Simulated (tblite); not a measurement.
# Geometry relaxation, with input and output: CH6FNSi (part 1 of 4)

- system: CH6FNSi
- method: GFN1-xTB, R-SCC (tblite 0.8.0)

The geometry comes from this level: PBE0-D4/def2-TZVP.

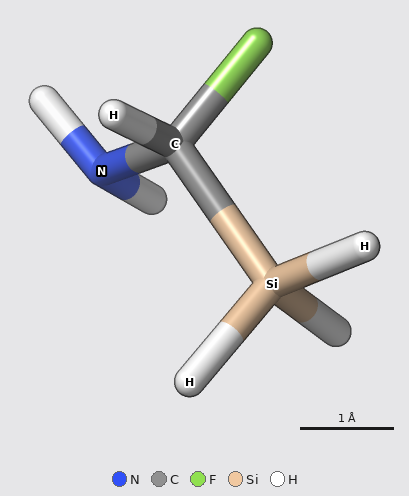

The starting structure (stick view, seen at a tilt). Bond lengths as drawn: C–F 1.42 Å, C–H 1.09 Å, C–N 1.40 Å, C–Si 1.91 Å, H–N 1.01 Å and H–Si 1.48 to 1.49 Å.

**Input (script.py)**
```python
import json
import numpy as np
from tblite.interface import Calculator
from tblite.interface import symbols_to_numbers
from scipy.optimize import minimize

symbols = list(map(str, np.loadtxt("start.xyz", skiprows=2, usecols=0, dtype=str, ndmin=1)))
numbers = np.array(symbols_to_numbers(symbols))
positions = np.loadtxt("start.xyz", skiprows=2, usecols=(1, 2, 3), ndmin=2) / 0.52917721

xtb = Calculator("GFN1-xTB", numbers, positions, charge=0, uhf=0)
xtb.set("verbosity", 0)
xtb.set("accuracy", 0.01)
last, frames, energies, grads = [None], [], [], []

def fun(x):
    xtb.update(x.reshape(-1, 3))
    last[0] = xtb.singlepoint(last[0])
    return float(last[0].get('energy')), last[0].get('gradient').ravel()

def show(x):
    e, g = fun(x)
    frames.append(x.reshape(-1, 3).tolist())
    energies.append(e)
    grads.append(g.reshape(-1, 3).tolist())
    print(f"{len(energies) - 1:4d} {e:16.9f} {np.abs(g).max():12.3e} {np.linalg.norm(g):12.3e}")

print("step      energy/Eh       max grad     grad norm")
show(positions.ravel())
opt = minimize(fun, positions.ravel(), jac=True, method="BFGS", callback=show, options={"gtol": 3e-05, "maxiter": 500})
print("converged:", opt.success, "-", opt.message)
fun(opt.x)
res = last[0]
final = opt.x.reshape(-1, 3)
print("final geometry (angstrom)")
for s, p in zip(symbols, final * 0.529177210903):
    print(f"{s:<2} {p[0]:12.6f} {p[1]:12.6f} {p[2]:12.6f}")
print(f"Total energy: {res.get('energy') * 627.5095:.8f} kcal/mol")
eps = np.atleast_2d(res.get("orbital-energies")) * 27.211386
occ = np.atleast_2d(res.get("orbital-occupations"))
filled = occ.sum(axis=0) if eps.shape[0] == 1 else occ[0]
homo = np.nonzero(filled > 0.5)[0].max()
print(f"HOMO {eps[0, homo]:.4f} eV")
if homo + 1 < eps.shape[1]:
    print(f"LUMO {eps[0, homo + 1]:.4f} eV, gap {eps[0, homo + 1] - eps[0, homo]:.4f} eV")
mu = res.get("dipole") * 2.541746
print(f"Dipole moment: {np.linalg.norm(mu):.4f} D, components " + " ".join(f"{c:.4f}" for c in mu))
q = res.get("charges")
print("Charges:", " ".join(f"{s}{i + 1}={c:+.4f}" for i, (s, c) in enumerate(zip(symbols, q))))
out = {k: np.asarray(res.get(k)).tolist() for k in ("energy", "gradient", "charges", "dipole", "orbital-energies", "orbital-occupations")}
out.update(symbols=symbols, positions=(positions * 0.529177210903).tolist(), final=final.tolist(), frames=frames, step_energies=energies, grads=grads, success=bool(opt.success))
json.dump(out, open("results.json", "w"))
```

**File start.xyz**
```
10

N     -0.709300     1.106200    -0.683700
C      0.455500     0.478500    -0.215300
F      1.309800     0.039200    -1.266300
Si     0.043500    -1.040200     0.858700
H     -1.314600     0.492200    -1.210300
H     -0.533600     1.953500    -1.206700
H      1.050900     1.206200     0.345400
H     -0.942300    -1.872100     0.117600
H     -0.551100    -0.588800     2.142400
H      1.274200    -1.825900     1.121100
```

Run on 1 thread of Intel Xeon @ 2.50GHz (Skylake/Cascade Lake), 189 GiB of memory available, shared host.

Command:
```bash
python script.py
```

**Output**
```
step      energy/Eh       max grad     grad norm
   0    -15.547278318    1.304e-02    3.268e-02
   1    -15.548135456    7.609e-03    2.190e-02
   2    -15.549069683    5.577e-03    1.347e-02
   3    -15.549279097    5.758e-03    1.187e-02
   4    -15.549539597    4.292e-03    1.085e-02
   5    -15.549756009    4.704e-03    1.131e-02
   6    -15.549990351    4.377e-03    1.129e-02
   7    -15.550171501    3.703e-03    9.359e-03
   8    -15.550295917    2.821e-03    7.156e-03
   9    -15.550375940    2.520e-03    6.207e-03
  10    -15.550439670    2.855e-03    5.817e-03
  11    -15.550492394    2.875e-03    5.345e-03
  12    -15.550539137    2.109e-03    4.736e-03
  13    -15.550577251    2.091e-03    4.281e-03
  14    -15.550607299    1.976e-03    4.067e-03
  15    -15.550635591    1.790e-03    4.082e-03
  16    -15.550668544    2.253e-03    4.569e-03
  17    -15.550714169    2.163e-03    5.661e-03
  18    -15.550782649    3.061e-03    6.973e-03
  19    -15.550872541    3.467e-03    7.453e-03
  20    -15.550959173    2.321e-03    6.482e-03
  21    -15.551022717    1.816e-03    5.511e-03
  22    -15.551077882    2.394e-03    6.001e-03
  23    -15.551158517    3.555e-03    7.912e-03
  24    -15.551284630    5.376e-03    1.029e-02
  25    -15.551468575    6.332e-03    1.187e-02
  26    -15.551661006    4.776e-03    1.063e-02
  27    -15.551834479    3.400e-03    9.647e-03
  28    -15.551990199    4.709e-03    1.042e-02
  29    -15.552126449    7.528e-03    1.507e-02
  30    -15.552344104    6.050e-03    1.345e-02
  31    -15.552680759    5.007e-03    1.187e-02
  32    -15.553016964    6.839e-03    1.348e-02
  33    -15.553280756    8.624e-03    1.546e-02
  34    -15.553741776    9.186e-03    1.799e-02
  35    -15.554543828    9.224e-03    2.237e-02
  36    -15.555660121    1.389e-02    3.432e-02
  37    -15.556281547    1.945e-02    4.028e-02
  38    -15.557267068    1.534e-02    3.893e-02
  39    -15.558598174    1.235e-02    2.826e-02
  40    -15.559950750    1.016e-02    2.934e-02
  41    -15.560897680    7.037e-03    1.964e-02
  42    -15.561482183    7.143e-03    1.864e-02
  43    -15.562220312    8.758e-03    1.668e-02
  44    -15.562813376    6.756e-03    1.428e-02
  45    -15.563245559    8.225e-03    1.425e-02
  46    -15.563487938    5.131e-03    1.142e-02
  47    -15.563647188    3.862e-03    9.485e-03
  48    -15.563841158    4.385e-03    9.953e-03
  49    -15.564087534    5.552e-03    1.260e-02
  50    -15.564399308    5.677e-03    1.369e-02
  51    -15.564748233    7.492e-03    1.444e-02
  52    -15.565084685    5.008e-03    1.163e-02
  53    -15.565425488    4.120e-03    1.040e-02
  54    -15.565722582    4.117e-03    1.019e-02
  55    -15.565888021    3.674e-03    8.989e-03
  56    -15.566035592    3.012e-03    7.739e-03
  57    -15.566206392    2.558e-03    7.676e-03
  58    -15.566410953    4.743e-03    9.134e-03
  59    -15.566633806    4.353e-03    1.066e-02
  60    -15.566857947    4.412e-03    8.557e-03
  61    -15.567081166    6.917e-03    1.203e-02
  62    -15.567370439    8.974e-03    1.577e-02
  63    -15.567828117    9.417e-03    1.925e-02
  64    -15.568373482    1.705e-02    2.866e-02
  65    -15.569127106    1.077e-02    2.635e-02
  66    -15.569530789    1.632e-02    2.972e-02
  67    -15.570128398    1.061e-02    2.224e-02
  68    -15.570776869    8.747e-03    2.017e-02
  69    -15.571200690    6.466e-03    1.688e-02
  70    -15.571785369    6.956e-03    1.682e-02
  71    -15.572540985    6.981e-03    1.588e-02
  72    -15.573021301    6.339e-03    1.313e-02
  73    -15.573547512    4.877e-03    1.193e-02
  74    -15.573864614    8.359e-03    1.585e-02
  75    -15.574227957    4.345e-03    1.120e-02
  76    -15.574506919    6.626e-03    1.257e-02
  77    -15.574913846    1.009e-02    1.827e-02
  78    -15.577459406    3.336e-02    6.409e-02
  79    -15.577520147    3.341e-02    6.528e-02
  80    -15.579594359    2.671e-02    6.305e-02
  81    -15.582820369    2.385e-02    6.397e-02
  82    -15.587805558    2.764e-02    6.828e-02
  83    -15.595174105    3.930e-02    8.637e-02
  84    -15.601914132    4.098e-02    8.388e-02
  85    -15.609373516    3.607e-02    6.783e-02
  86    -15.615079715    1.993e-02    4.018e-02
  87    -15.617883492    1.495e-02    3.346e-02
  88    -15.619955476    1.492e-02    3.217e-02
  89    -15.621495416    1.603e-02    3.128e-02
  90    -15.622979468    1.109e-02    2.327e-02
  91    -15.623972446    8.032e-03    1.604e-02
  92    -15.624292348    5.408e-03    1.135e-02
  93    -15.624534421    3.990e-03    1.042e-02
  94    -15.624890356    4.553e-03    9.926e-03
  95    -15.625206107    4.585e-03    9.371e-03
  96    -15.625403646    3.356e-03    7.312e-03
  97    -15.625524844    4.549e-03    8.057e-03
  98    -15.625619940    4.894e-03    8.260e-03
  99    -15.625738996    5.144e-03    9.477e-03
 100    -15.625892773    4.245e-03    9.436e-03
 101    -15.626039991    3.288e-03    8.016e-03
 102    -15.626154031    2.953e-03    7.078e-03
 103    -15.626257828    3.698e-03    7.999e-03
 104    -15.626382393    4.215e-03    1.001e-02
 105    -15.626543078    4.570e-03    1.114e-02
 106    -15.626750321    4.707e-03    1.097e-02
 107    -15.626948364    4.346e-03    9.129e-03
 108    -15.627093137    6.564e-03    1.139e-02
 109    -15.627216638    4.713e-03    1.062e-02
 110    -15.627394581    3.228e-03    9.337e-03
 111    -15.627555473    2.212e-03    6.488e-03
 112    -15.627633801    2.802e-03    5.432e-03
 113    -15.627702607    1.950e-03    4.335e-03
 114    -15.627759830    1.367e-03    3.975e-03
 115    -15.627814253    1.327e-03    3.855e-03
 116    -15.627860607    1.277e-03    3.985e-03
 117    -15.627902107    2.493e-03    5.027e-03
 118    -15.627962114    2.150e-03    6.229e-03
 119    -15.628062542    2.866e-03    7.275e-03
 120    -15.628221155    4.615e-03    1.044e-02
 121    -15.628445124    5.619e-03    1.276e-02
 122    -15.628673562    6.816e-03    1.220e-02
 123    -15.628821897    5.396e-03    1.239e-02
 124    -15.629052833    6.380e-03    1.240e-02
 125    -15.629335675    4.918e-03    1.106e-02
 126    -15.629446624    8.305e-03    1.504e-02
 127    -15.629588426    1.123e-02    1.728e-02
 128    -15.629794410    6.955e-03    1.344e-02
 129    -15.630123156    7.634e-03    1.494e-02
 130    -15.630637847    8.748e-03    1.695e-02
 131    -15.631180091    1.840e-02    3.135e-02
 132    -15.631721369    1.067e-02    2.472e-02
 133    -15.632454960    1.185e-02    2.207e-02
 134    -15.633186004    1.013e-02    2.044e-02
 135    -15.633451605    5.567e-03    1.377e-02
 136    -15.633794334    8.624e-03    1.683e-02
 137    -15.634302766    8.753e-03    1.678e-02
 138    -15.635032958    7.401e-03    1.734e-02
 139    -15.635715198    9.143e-03    1.703e-02
 140    -15.636057604    7.373e-03    1.432e-02
 141    -15.636179830    4.309e-03    8.872e-03
 142    -15.636356127    2.952e-03    5.724e-03
 143    -15.636503160    1.778e-03    4.085e-03
 144    -15.636550954    1.449e-03    2.756e-03
 145    -15.636580473    1.062e-03    2.458e-03
 146    -15.636598166    1.225e-03    2.200e-03
 147    -15.636608808    9.854e-04    2.473e-03
 148    -15.636618371    6.053e-04    1.443e-03
 149    -15.636624324    3.008e-04    5.654e-04
 150    -15.636626218    3.206e-04    6.411e-04
 151    -15.636626929    1.827e-04    3.783e-04
 152    -15.636627239    1.469e-04    2.640e-04
 153    -15.636627366    7.195e-05    1.760e-04
 154    -15.636627419    5.672e-05    1.693e-04
 155    -15.636627468    4.947e-05    1.603e-04
 156    -15.636627550    5.715e-05    1.675e-04
 157    -15.636627696    7.413e-05    1.940e-04
 158    -15.636627955    1.138e-04    2.397e-04
 159    -15.636628407    1.610e-04    3.030e-04
 160    -15.636629139    2.097e-04    3.687e-04
 161    -15.636630064    2.236e-04    3.759e-04
 162    -15.636630535    1.611e-04    2.805e-04
 163    -15.636630850    5.256e-05    1.077e-04
 164    -15.636630893    2.269e-05    4.514e-05
converged: True - Optimization terminated successfully.
final geometry (angstrom)
N     -0.640823     0.642699    -0.663312
C      0.007370     0.632996     0.700200
F      1.431471    -0.938705    -1.191314
Si     0.474509    -1.089670     0.070848
H     -1.615848     0.897770    -0.596570
H     -0.166894     1.301906    -1.265106
H      0.712234     1.464429     0.785968
H     -0.685225    -1.878445    -0.266341
H     -0.762290     0.781219     1.461709
H      1.328496    -1.865398     0.966818
Total energy: -9812.13443341 kcal/mol
HOMO -10.9082 eV
LUMO -4.2027 eV, gap 6.7055 eV
Dipole moment: 4.1656 D, components -2.3674 3.4188 0.2445
Charges: N1=-0.3888 C2=-0.0335 F3=-0.2453 Si4=+0.3589 H5=+0.2005 H6=+0.2091 H7=+0.0256 H8=-0.0652 H9=+0.0201 H10=-0.0815
```

**Trajectory as extended XYZ (Å, eV, eV/Å), 78 of the 165 frames kept, from step=0 to step=164**
```
10
Properties=species:S:1:pos:R:3:forces:R:3 step=0 energy=-423.06300
N    -0.7093    1.1062   -0.6837   -0.5718   0.3381  -0.1579
C     0.4555    0.4785   -0.2153    0.3236  -0.5817   0.6704
F     1.3098    0.0392   -1.2663   -0.1225   0.0929  -0.1109
Si    0.0435   -1.0402    0.8587   -0.1940  -0.4977   0.0639
H    -1.3146    0.4922   -1.2103    0.0878  -0.0718  -0.0987
H    -0.5336    1.9535   -1.2067    0.0985  -0.0284  -0.0419
H     1.0509    1.2062    0.3454    0.2924   0.4330  -0.1337
H    -0.9423   -1.8721    0.1176    0.3455   0.2319   0.3314
H    -0.5511   -0.5888    2.1424    0.1846  -0.1726  -0.4467
H     1.2742   -1.8259    1.1211   -0.4441   0.2563  -0.0759
10
Properties=species:S:1:pos:R:3:forces:R:3 step=2 energy=-423.11174
N    -0.7234    1.1129   -0.6824    0.1571  -0.1654   0.2868
C     0.4627    0.4633   -0.1950   -0.1128   0.2746   0.0119
F     1.3032    0.0431   -1.2686   -0.2464   0.0671   0.1009
Si    0.0364   -1.0582    0.8615   -0.0248  -0.0571   0.0270
H    -1.3121    0.4886   -1.2159    0.0889  -0.0369  -0.1241
H    -0.5288    1.9539   -1.2099    0.1158  -0.1013  -0.0255
H     1.0616    1.2219    0.3395    0.0858   0.1182  -0.1684
H    -0.9301   -1.8643    0.1297    0.0320  -0.0363   0.0809
H    -0.5442   -0.5955    2.1255    0.0555  -0.0999  -0.1806
H     1.2577   -1.8168    1.1184   -0.1511   0.0370  -0.0088
10
Properties=species:S:1:pos:R:3:forces:R:3 step=4 energy=-423.12453
N    -0.7247    1.1104   -0.6724   -0.0034  -0.0220   0.0412
C     0.4620    0.4679   -0.1851   -0.0541   0.1865   0.0247
F     1.2901    0.0472   -1.2656   -0.1863  -0.0007   0.0411
Si    0.0332   -1.0658    0.8627    0.0699   0.2207  -0.1210
H    -1.3059    0.4863   -1.2223    0.1850   0.0165   0.0042
H    -0.5222    1.9479   -1.2110    0.0766  -0.2036   0.0820
H     1.0694    1.2333    0.3300    0.0288   0.0795  -0.1047
H    -0.9248   -1.8637    0.1372   -0.1161  -0.1498  -0.0532
H    -0.5398   -0.6023    2.1122   -0.0573  -0.0289   0.0565
H     1.2456   -1.8123    1.1172    0.0569  -0.0982   0.0292
10
Properties=species:S:1:pos:R:3:forces:R:3 step=6 energy=-423.13679
N    -0.7265    1.1070   -0.6596   -0.2251   0.1602  -0.0736
C     0.4586    0.4824   -0.1741    0.1003  -0.0844   0.1027
F     1.2668    0.0508   -1.2608   -0.0595  -0.0877  -0.0969
Si    0.0338   -1.0616    0.8570    0.0408   0.1548  -0.1584
H    -1.2897    0.4842   -1.2286    0.1487  -0.0711   0.0502
H    -0.5112    1.9317   -1.2080    0.0493  -0.0227   0.0341
H     1.0787    1.2494    0.3150    0.0131   0.1446   0.0007
H    -0.9259   -1.8712    0.1417   -0.0774  -0.0869  -0.0702
H    -0.5388   -0.6104    2.1027   -0.1207   0.0158   0.1879
H     1.2372   -1.8136    1.1176    0.1303  -0.1225   0.0234
10
Properties=species:S:1:pos:R:3:forces:R:3 step=9 energy=-423.14729
N    -0.7381    1.1119   -0.6473    0.0462   0.0296   0.0285
C     0.4607    0.4950   -0.1614    0.0195   0.0482  -0.0589
F     1.2404    0.0473   -1.2628   -0.0466  -0.0725  -0.0539
Si    0.0356   -1.0522    0.8456   -0.0350  -0.1295   0.1296
H    -1.2657    0.4747   -1.2323    0.0538  -0.0908   0.0258
H    -0.4976    1.9197   -1.2055   -0.0188   0.1228  -0.0444
H     1.0873    1.2744    0.3011   -0.0268   0.0681   0.0001
H    -0.9303   -1.8820    0.1412    0.0520   0.0623  -0.0298
H    -0.5461   -0.6177    2.1056   -0.0463  -0.0278   0.0303
H     1.2370   -1.8223    1.1188    0.0020  -0.0105  -0.0273
10
Properties=species:S:1:pos:R:3:forces:R:3 step=11 energy=-423.15046
N    -0.7407    1.1166   -0.6446    0.1478  -0.0506  -0.0389
C     0.4635    0.4987   -0.1605   -0.0609   0.0509  -0.0142
F     1.2316    0.0414   -1.2675   -0.0681  -0.0217   0.0255
Si    0.0346   -1.0554    0.8486    0.0073  -0.0114   0.1115
H    -1.2559    0.4670   -1.2308    0.0562   0.0155   0.0430
H    -0.4955    1.9239   -1.2070   -0.0675   0.0141   0.0038
H     1.0876    1.2850    0.2982   -0.0177  -0.0167  -0.0513
H    -0.9292   -1.8817    0.1384    0.0464   0.0602  -0.0329
H    -0.5517   -0.6206    2.1103   -0.0149  -0.0494  -0.0213
H     1.2387   -1.8261    1.1177   -0.0286   0.0091  -0.0251
10
Properties=species:S:1:pos:R:3:forces:R:3 step=13 energy=-423.15276
N    -0.7367    1.1184   -0.6446    0.0321  -0.0205  -0.0502
C     0.4633    0.5032   -0.1590   -0.0198  -0.0394   0.0726
F     1.2211    0.0355   -1.2699   -0.0302  -0.0243   0.0543
Si    0.0343   -1.0578    0.8555    0.0380   0.1075  -0.0219
H    -1.2451    0.4616   -1.2277    0.0141   0.0369   0.0123
H    -0.4970    1.9275   -1.2079   -0.0588  -0.0254   0.0150
H     1.0876    1.2930    0.2930    0.0194  -0.0451  -0.0569
H    -0.9258   -1.8783    0.1348    0.0355   0.0518  -0.0320
H    -0.5570   -0.6256    2.1129   -0.0202  -0.0437   0.0144
H     1.2384   -1.8287    1.1157   -0.0101   0.0021  -0.0076
10
Properties=species:S:1:pos:R:3:forces:R:3 step=15 energy=-423.15435
N    -0.7327    1.1184   -0.6451   -0.0921   0.0216   0.0244
C     0.4621    0.5060   -0.1543    0.0329  -0.0269   0.0281
F     1.2107    0.0301   -1.2684    0.0253  -0.0674   0.0500
Si    0.0358   -1.0545    0.8591    0.0167   0.0622  -0.0576
H    -1.2363    0.4589   -1.2259   -0.0451  -0.0103  -0.0373
H    -0.5000    1.9282   -1.2080   -0.0151   0.0042  -0.0051
H     1.0894    1.2976    0.2856    0.0562  -0.0203  -0.0161
H    -0.9214   -1.8736    0.1310    0.0392   0.0612  -0.0269
H    -0.5617   -0.6319    2.1149   -0.0217  -0.0327   0.0389
H     1.2370   -1.8304    1.1139    0.0038   0.0083   0.0016
10
Properties=species:S:1:pos:R:3:forces:R:3 step=17 energy=-423.15649
N    -0.7323    1.1191   -0.6446   -0.1112   0.0153   0.0821
C     0.4619    0.5085   -0.1475    0.0162   0.0920  -0.0937
F     1.1996    0.0181   -1.2627    0.0612  -0.1095   0.0381
Si    0.0390   -1.0463    0.8609   -0.0255  -0.0639   0.0211
H    -1.2283    0.4553   -1.2256   -0.0765  -0.0297  -0.0529
H    -0.5057    1.9297   -1.2083    0.0219   0.0052  -0.0029
H     1.0953    1.3013    0.2752    0.0805   0.0284   0.0288
H    -0.9130   -1.8628    0.1238    0.0253   0.0580  -0.0357
H    -0.5691   -0.6424    2.1201    0.0040  -0.0288   0.0092
H     1.2356   -1.8318    1.1116    0.0042   0.0329   0.0059
10
Properties=species:S:1:pos:R:3:forces:R:3 step=19 energy=-423.16080
N    -0.7378    1.1217   -0.6413   -0.0066  -0.0306   0.0312
C     0.4624    0.5180   -0.1387   -0.0432   0.1783  -0.1322
F     1.1814   -0.0157   -1.2477    0.0479  -0.1155   0.0336
Si    0.0444   -1.0319    0.8673   -0.0532  -0.1480   0.1141
H    -1.2172    0.4470   -1.2270   -0.0665   0.0246   0.0013
H    -0.5187    1.9336   -1.2087    0.0321  -0.0455   0.0326
H     1.1126    1.3094    0.2552    0.0563   0.0843   0.0285
H    -0.8929   -1.8342    0.1045   -0.0422   0.0088  -0.0736
H    -0.5849   -0.6669    2.1324    0.0555  -0.0214  -0.0562
H     1.2336   -1.8321    1.1069    0.0200   0.0649   0.0205
```

Timing: the tblite run behind this (10 atoms in its input) took 4.2 s (wall time) on one thread of Intel Xeon at 2.5 GHz (Skylake/Cascade Lake). The machine was shared with other jobs.
